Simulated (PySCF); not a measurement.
```xyz
5
charge 0, multiplicity 1
Br   -0.0759   -0.9754   -1.6930
C     0.0153   -0.0221   -0.0123
Br    1.8151    0.6324    0.2610
Br   -0.4642   -1.2154    1.4329
Br   -1.2155    1.4700   -0.0506
```

Describe the molecule in this file.

It has 5 atoms: 1 carbon and 4 bromine (CBr4). Its SMILES string is `BrC(Br)(Br)Br`. Among its groups: C–Br bond. The point group is Td. Coordination: 1 C tetrahedral.

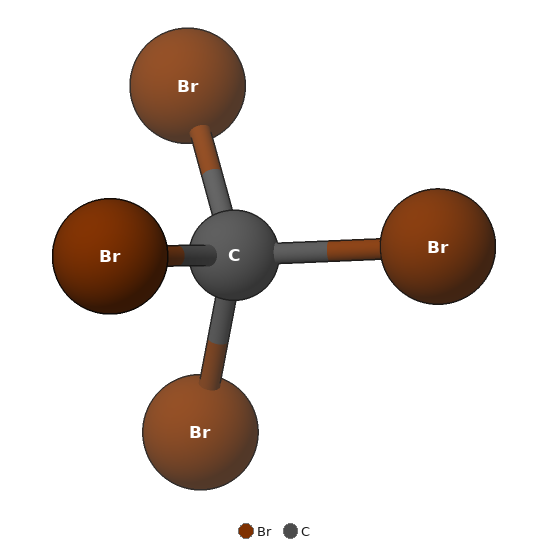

(Drawn from a calculation with PySCF.)

Run time: the TDDFT wB97X-D/def2-SVPD run behind this (5 atoms in its input) took 2.3 min (wall time) on one thread of Arm Neoverse V1, with a peak memory of 0.93 GiB. The host was shared with other jobs.
